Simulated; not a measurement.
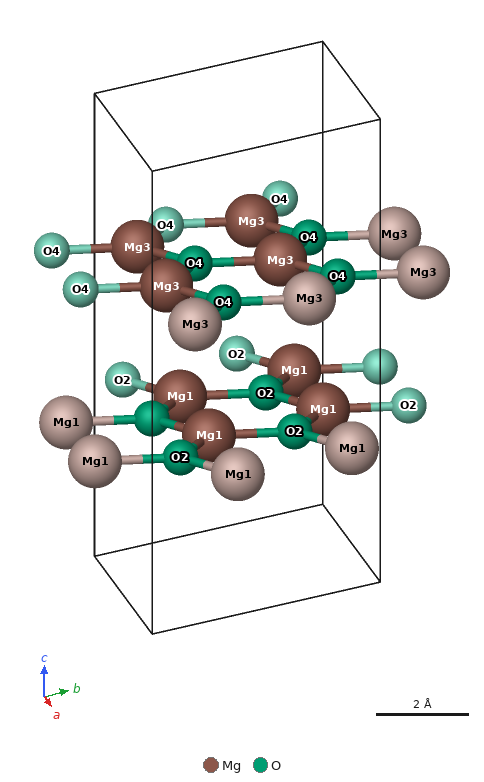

*The structure as given in the input (ball-and-stick view of the 2 × 2 repeat of the cell, with the vacuum cut short, seen slightly off an axis; neighbours outside the cell are drawn fainter; atoms are numbered from 1 in the order of the input).*

Near neighbours in the crystal (not all of them lie inside the picture): Mg has 3 O at 1.90 Å; O has 3 Mg at 1.90 Å.

Single-point calculation, with input and output: MgO

System: MgO (slab, 4 atoms in the cell).
Method: DFT, PBE, dispersion d3bjatm, plane waves, PAW, no spin polarisation.

Figures and captions count atoms from 1; the log counts them from 0 in places.

What the program printed
```
Engine: dft, x86_64-unknown-linux-gnu
Pseudopotentials: kind: paw
Pseudopotential: Mg, paw, valence charge 10, recommended cutoff 420 eV (normal), Mg.paw
Pseudopotential: O, paw, valence charge 6, recommended cutoff 420 eV (normal), O.paw
Functional definition: PBE
  parameter kappa = 0.804
  parameter beta = 0.06672455060314922
  exchange = pbe_x(kappa = kappa, mu = beta*pi^2/3)
  correlation = pbe_c(beta = beta)
Crystal: 4 atoms, lattice volume = 306.375 Å³
Basis set: ecut = 420 eV, 6121 PW (Γ), exchange–correlation on 48×48×450 points (8 copies of the dense FFT grid, shifted against one another)
Bands: 20, of which v1, the nominal top of the filled ones, is band 16 counted from 1 (15 counted from 0)
Symmetry: 4 space group operations
Space group: C2/m (ITA 12), of the structure as read, at distance tolerance 6.7e-5 Å
k-points: 43 of 144
Non-local potential: Mg, projectors of the file, l = 0: 3, l = 1: 2, l = 2: 1
Non-local potential: O, projectors of the file, l = 0: 2, l = 1: 2, l = 2: 1
PAW form: soft (Blöchl's): semilocal exchange-correlation on the pseudo side does not see the compensation charge
PAW one-centre angular grid: Mg, 110 points (default); XC on 64 Gauss nodes
PAW one-centre angular grid: O, 110 points (default); XC on 64 Gauss nodes
Initial density: superposition of atomic densities (neutral atoms: chi_scale 0, normalization atom), corrected by the library's trained network
Initial wavefunctions: pseudopotential atomic-orbital guess
Functional: x = pbe(κ = 0.804, μ = 0.2195149727645171), c = pbe(β = 0.06672455060314922)
SCF iter   1: F=—  HF=-4986.907166 eV  |F-HF|=—  |Δ(HF+E_count)|=         —  Δρ=1.10e-3  dr2=4.57e-3  ethr=1.77e-3  ⟨swp⟩=9.6  Hψ=5384  notcnv=0
preconditioner: auto → Resta (q_TF=auto, 1.872 Å⁻¹)  ε∞=1.6  [insulator: Δε(μ)=2.847 eV  Ē_g=11.108 eV  σ=0.020 eV  W_gap=1.00  n_scr=18 (ndim 8)  ℏωp=8.5 eV  f_vac=0.775  D(μ)=0.00/eV (n_scr^D=0)  ε∞_Penn≈1.6  vacuum switching on, ρ_ref=8.9e-3 e/Å³]
SCF iter   2: F=—  HF=-4986.905526 eV  |F-HF|=—  |Δ(HF+E_count)|=   1.64e-3  Δρ=5.20e-4  dr2=7.43e-4  ethr=1.43e-5  ⟨swp⟩=3.5  Hψ=2083  notcnv=0
SCF iter   3: F=—  HF=-4986.906039 eV  |F-HF|=—  |Δ(HF+E_count)|=   5.13e-4  Δρ=1.74e-4  dr2=9.17e-5  ethr=2.32e-6  ⟨swp⟩=3.0  Hψ=1407  notcnv=0
SCF iter   4: F=—  HF=-4986.906222 eV  |F-HF|=—  |Δ(HF+E_count)|=   1.83e-4  Δρ=1.34e-4  dr2=4.56e-5  ethr=2.87e-7  ⟨swp⟩=3.2  Hψ=1563  notcnv=0
SCF iter   5: F=—  HF=-4986.906215 eV  |F-HF|=—  |Δ(HF+E_count)|=   6.80e-6  Δρ=2.37e-5  dr2=1.34e-6  ethr=1.43e-7  ⟨swp⟩=2.5  Hψ=1371  notcnv=0
SCF iter   6: F=—  HF=-4986.906218 eV  |F-HF|=—  |Δ(HF+E_count)|=   3.29e-6  Δρ=7.44e-6  dr2=1.19e-7  ethr=4.18e-9  ⟨swp⟩=2.8  Hψ=1526  notcnv=0
SCF iter   7: F=-4986.906218 eV  HF=-4986.906218 eV  |F-HF|=6.57e-9  |Δ(HF+E_count)|=   6.19e-8  Δρ=8.17e-7  dr2=2.19e-9  ethr=3.13e-10  ⟨swp⟩=10.4  Hψ=4138  notcnv=0
SCF 1 converged in 7 iterations: F = -4986.906218 eV  dr2 = 2.19e-9
  greatest PAW one-centre occupation: 1.000 electrons in one spin orbital (limit 2), on the Mg atom at site 2 (counted from 0), in its partial waves of l = 1
SCF converged after 7 iterations
Free energy (F): -4986.906218 eV
Harris-Foulkes:  -4986.906218 eV  (|F-HF|=6.57e-9)
Internal energy: -4986.906218 eV  (E = F + TS)
E sigma→0 (E₀):  -4986.906218 eV
Fermi energy:    -4.012643 eV
--- Per-component energies (eV) ---
  E_band       = -1003.532336
  E_kinetic    = 504.947502
  E_local      = -64695.140913  (includes V_loc(G=0)·N_el)
  E_nonlocal   = 286.389972
  E_hartree    = 31644.863281
  E_xc         = -207.400783
  E_vxc        = -265.353184  (∫ρ·V_xc dr)
  E_paw        = -899.563864  (= ΣΔE_a)
  E_vpaw       = -124.104226  (= ΣTr[D̂ρ^β])
  E_aug_tail   = 0.004930  (compensation charges beyond the density's cutoff)
  E_ewald      = 28379.462442
  E_disp       = -0.468786  (pairwise vdW)
  E_smearing   = -0.000000  (= −TS)
  E_closure    = -0.000000  (closes the sum)
  Σ components = -4986.906218   (vs F -4986.906218, Δ=0.00e0)
--- Forces (eV/Å), atoms counted from 1 ---
  atom   1  Mg    -0.00000000     0.01157147    -0.00153839
  atom   2  O      0.00000000    -0.00184239    -0.00180364
  atom   3  Mg     0.00000000    -0.01157147     0.00153839
  atom   4  O     -0.00000000     0.00184239     0.00180364
  max |Σ_I F_I| component: 0.00e0 eV/Å
--- 2D stress c σ (N/m, compression-positive) ---
       -0.866824      -0.000000      -0.000000
       -0.000000       0.415873       0.000000
        0.000000       0.000000       0.000000
  P = ½ c Tr σ = -0.2255 N/m
--- Band table (eV; the first three rows and the last of 43) ---
  k-point 0: bands = ["-77.6036", "-77.6035", "-44.4970", "-44.4948", "-44.2885", "-44.2884", "-44.2876", "-44.2875", "-20.9795", "-20.9144", "-7.0345", "-6.1193", "-5.9400", "-5.9254", "-5.9179", "-5.9138", "-2.5858", "-1.2862 (-1.2862°)", "-0.2581", "0.2232"]
  k-point 1: bands = ["-77.6035", "-77.6034", "-44.4969", "-44.4946", "-44.2906", "-44.2906", "-44.2881", "-44.2880", "-20.9502", "-20.8868", "-6.9815", "-6.1834", "-6.1051", "-5.9983", "-5.9579", "-5.9310", "-2.3459", "-1.1337 (-1.1337°)", "-0.1522", "0.3621"]
  k-point 2: bands = ["-77.6031", "-77.6031", "-44.4963", "-44.4942", "-44.2966", "-44.2965", "-44.2894", "-44.2893", "-20.8690", "-20.8108", "-6.8761", "-6.5700", "-6.4994", "-6.0049", "-5.9681", "-5.9307", "-1.7531", "-0.7259 (-0.7260°)", "0.1426", "0.7657"]
  k-point 42: bands = ["-77.6019", "-77.6018", "-44.4943", "-44.4924", "-44.3149", "-44.3147", "-44.3007", "-44.3006", "-20.5252", "-20.4875", "-7.6561", "-7.4736", "-6.6547", "-6.6175", "-5.9387", "-5.4851", "0.9235", "1.7515 (1.7515°)", "1.8044", "3.6646"]
  ° read free of the cell's end (the report's vacuum.weakly_bound_levels)
```

This output came from the following input.

Input
```yaml
crystal:
  lattice:
    - [3.2942177689, 0.0, 0.0]
    - [-1.6471088845, 2.8528762735, 0.0]
    - [0.0, 0.0, 32.6]
  atoms:
    - { symbol: Mg, position: [0.3333333334, 0.6666666667, 0.4473497957] }
    - { symbol: O, position: [0.6660776607, 0.3321553215, 0.447046556] }
    - { symbol: Mg, position: [0.1666666667, 0.3333333333, 0.5526502043] }
    - { symbol: O, position: [0.8339223393, 0.6678446785, 0.552953444] }
  periodic: [true, true, false]
basis:
  ecutwfc: 420
kpoints:
  mp_grid: { grid: [12, 12, 1] }
hamiltonian:
  xc: pbe
  dispersion: d3bjatm
scf:
  occupations: { method: gaussian, width: 0.02 }
output:
  forces: true
  eigenvalues: true
  stress: true
```

Launched with:
```bash
dft run input.yaml --threads 1 --pin off --max-ram 2560MiB --backend cpu --events-out ev --progress --plain --runs-dir out
```

Results in brief

```tsv
quantity	value
outcome	converged
electrons treated	32
free energy	−4986.9062 eV
Fermi energy	−4.013 eV
gap on the k-point mesh	2.85 eV
largest force (length of the vector)	0.012 eV/Å
hardware	1 thread of Intel Xeon (Sapphire Rapids), 176 GiB of memory available, shared host
wall time	15 s
peak memory	0.6 GiB
```

Remarks

Settings chosen away from the usual ones: hamiltonian.dispersion set to d3bjatm (from d3bj).
